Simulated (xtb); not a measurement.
# C2H5FSe2 (SMILES C[Se][Se]CF) at GFN2-xTB

Aim: the vertical singlet–triplet gap of C2H5FSe2 at GFN2-xTB, from 2 runs. 

The calculation is run with xtb 6.7.1.

7 further runs of the same task are left out: 7 set aside as unsound or not needed.

## (1) The molecule

C2H5FSe2: 10 atoms, total charge 0, spin state singlet. As SMILES, `C[Se][Se]CF`. The shape comes from GFN2-xTB, which is rough for such elements, and wasn't checked as a minimum. This is one conformer, not always the lowest.

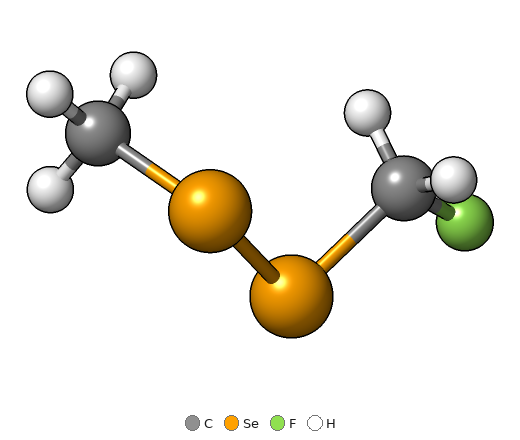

The structure, seen from a chosen angle (carbon grey, selenium orange, fluorine green, hydrogen white).

## (2) Energy and forces at GFN2-xTB

.CHRG

```
0
```

.UHF

```
0
```

input.xyz

```xyz
10

C     -1.141390    -1.678640    -0.395820
Se     0.307000    -1.355960     0.903730
Se     1.655930     0.040780    -0.309780
C      0.905420     1.768400     0.357760
F      1.570230     2.782780    -0.234800
H     -1.813500    -2.402980     0.054850
H     -1.670550    -0.751030    -0.595100
H     -0.713660    -2.080490    -1.309410
H      1.053050     1.834550     1.439100
H     -0.152540     1.842580     0.089470
```

Started as:

```bash
xtb input.xyz --grad --json --gfn2 > xtb.out
```

The program printed:

```text
* xtb version 6.7.1
[...]
          :  # basis functions                  37          :
[...]
          :  # electrons                        32          :
[...]
          :  Hamiltonian                  GFN2-xTB          :
[...]
          :  net charge                          0          :
          :  unpaired electrons                  0          :
[...]
   *** convergence criteria satisfied after 11 iterations ***
[...]
         ::                     SUMMARY                     ::
         :::::::::::::::::::::::::::::::::::::::::::::::::::::
         :: total energy             -17.924466471408 Eh    ::
         :: gradient norm              0.000512791037 Eh/a0 ::
         :: HOMO-LUMO gap              3.511444739767 eV    ::
         ::.................................................::
         :: SCC energy               -18.029452231788 Eh    ::
         :: -> isotropic ES            0.013054793347 Eh    ::
         :: -> anisotropic ES          0.000278267393 Eh    ::
         :: -> anisotropic XC          0.001672519345 Eh    ::
         :: -> dispersion             -0.006755191625 Eh    ::
         :: repulsion energy           0.104985760380 Eh    ::
         :: add. restraining           0.000000000000 Eh    ::
         :: total charge              -0.000000000000 e     ::
         :::::::::::::::::::::::::::::::::::::::::::::::::::::
[...]
        16        2.0000           -0.3865223             -10.5178 (HOMO)
        17                         -0.2574791              -7.0064 (LUMO)
[...]
     #   Z          covCN         q      C6AA      α(0)
     1   6 C        3.740    -0.079    22.096     6.707
     2  34 Se       1.936    -0.104   239.212    26.950
     3  34 Se       1.951    -0.065   237.910    26.877
     4   6 C        3.592     0.119    19.226     6.352
     5   9 F        0.804    -0.212    11.363     3.982
     6   1 H        0.925     0.073     2.058     2.243
     7   1 H        0.925     0.063     2.166     2.301
     8   1 H        0.925     0.072     2.067     2.248
     9   1 H        0.924     0.070     2.088     2.260
    10   1 H        0.924     0.065     2.142     2.289
[...]
molecular dipole:
                 x           y           z       tot (Debye)
 q only:       -0.944      -0.440       0.055
   full:       -1.194      -0.223       0.009       3.087
molecular quadrupole (traceless):
[...]
          | TOTAL ENERGY              -17.924466471408 Eh   |
          | GRADIENT NORM               0.000512791037 Eh/α |
          | HOMO-LUMO GAP               3.511444739767 eV   |
           -------------------------------------------------
[...]
```

Standard error:

```text
normal termination of xtb
```

It took 0.051 s on 1 thread of Intel Xeon Platinum 8259CL at 2.50GHz (Skylake/Cascade Lake), shared host.

## (3) The triplet

.CHRG is that of step 2.

.UHF

```
2
```

in.coord

```
$coord angs
    -1.1413900    -1.6786400    -0.3958200  C
     0.3070000    -1.3559600     0.9037300  Se
     1.6559300     0.0407800    -0.3097800  Se
     0.9054200     1.7684000     0.3577600  C
     1.5702300     2.7827800    -0.2348000  F
    -1.8135000    -2.4029800     0.0548500  H
    -1.6705500    -0.7510300    -0.5951000  H
    -0.7136600    -2.0804900    -1.3094100  H
     1.0530500     1.8345500     1.4391000  H
    -0.1525400     1.8425800     0.0894700  H
$end
```

Started as:

```bash
xtb in.coord --grad -P 1 > run.log 2> xtb.err
```

The program printed:

```text
* xtb version 6.7.1
[...]
          :  # basis functions                  37          :
[...]
          :  # electrons                        32          :
[...]
          :  Hamiltonian                  GFN2-xTB          :
[...]
          :  net charge                          0          :
          :  unpaired electrons                  2          :
[...]
   *** convergence criteria satisfied after 17 iterations ***
[...]
         ::                     SUMMARY                     ::
         :::::::::::::::::::::::::::::::::::::::::::::::::::::
         :: total energy             -17.793668734745 Eh    ::
         :: gradient norm              0.168108719604 Eh/a0 ::
         :: HOMO-LUMO gap              0.869688471546 eV    ::
         ::.................................................::
         :: SCC energy               -17.898654495126 Eh    ::
         :: -> isotropic ES            0.012002885505 Eh    ::
         :: -> anisotropic ES          0.002366565064 Eh    ::
         :: -> anisotropic XC         -0.002186341334 Eh    ::
         :: -> dispersion             -0.006749061648 Eh    ::
         :: repulsion energy           0.104985760380 Eh    ::
         :: add. restraining           0.000000000000 Eh    ::
         :: total charge              -0.000000000000 e     ::
         :::::::::::::::::::::::::::::::::::::::::::::::::::::
[...]
        17        1.0000           -0.2626924              -7.1482 (HOMO)
        18                         -0.2307319              -6.2785 (LUMO)
[...]
     #   Z          covCN         q      C6AA      α(0)
     1   6 C        3.740    -0.074    21.990     6.691
     2  34 Se       1.936    -0.105   239.242    26.952
     3  34 Se       1.951    -0.085   238.583    26.915
     4   6 C        3.592     0.123    19.156     6.341
     5   9 F        0.804    -0.204    11.275     3.967
     6   1 H        0.925     0.079     1.993     2.208
     7   1 H        0.925     0.067     2.119     2.276
     8   1 H        0.925     0.072     2.065     2.247
     9   1 H        0.924     0.064     2.157     2.296
    10   1 H        0.924     0.063     2.166     2.302
[...]
molecular dipole:
                 x           y           z       tot (Debye)
 q only:       -1.031      -0.461       0.039
   full:       -1.331      -0.301       0.102       3.477
molecular quadrupole (traceless):
[...]
          | TOTAL ENERGY              -17.793668734745 Eh   |
          | GRADIENT NORM               0.168108719604 Eh/α |
          | HOMO-LUMO GAP               0.869688471546 eV   |
           -------------------------------------------------
[...]
```

Standard error:

```text
normal termination of xtb
```

It took 0.055 s on 1 thread of Intel Xeon Platinum 8259CL at 2.50GHz (Skylake/Cascade Lake), shared host.

## (4) Outcome

Level: GFN2-xTB.

| quantity | value |
| --- | --- |
| singlet: total energy | -17.92447 Eh |
| singlet: dipole moment | 3.09 D |
| singlet: HOMO energy | -10.52 eV |
| singlet: LUMO energy | -7.01 eV |
| singlet: HOMO–LUMO gap | 3.51 eV |
| singlet: dispersion energy | -17.74 kJ/mol |
| singlet: largest force on an atom | 0.013 eV/Å |
| singlet: mean polarisability (D4 model) | 82.2 bohr³ |
| triplet: total energy | -17.79367 Eh |
| triplet: dipole moment | 3.48 D |
| triplet: HOMO energy (partly filled) | -7.15 eV |
| triplet: LUMO energy | -6.28 eV |
| triplet: dispersion energy | -17.72 kJ/mol |
| triplet: largest force on an atom | 6.250 eV/Å |
| triplet: mean polarisability (D4 model) | 82.2 bohr³ |
| vertical energy of the triplet above the singlet | 3.559 eV |

**Reading.** The method runs without spin polarisation, so open shells lack the exchange term that lowers high spin: such gaps come out too high and can have the wrong sign. At this shape the triplet lies 3.56 eV (343 kJ/mol) above the singlet.
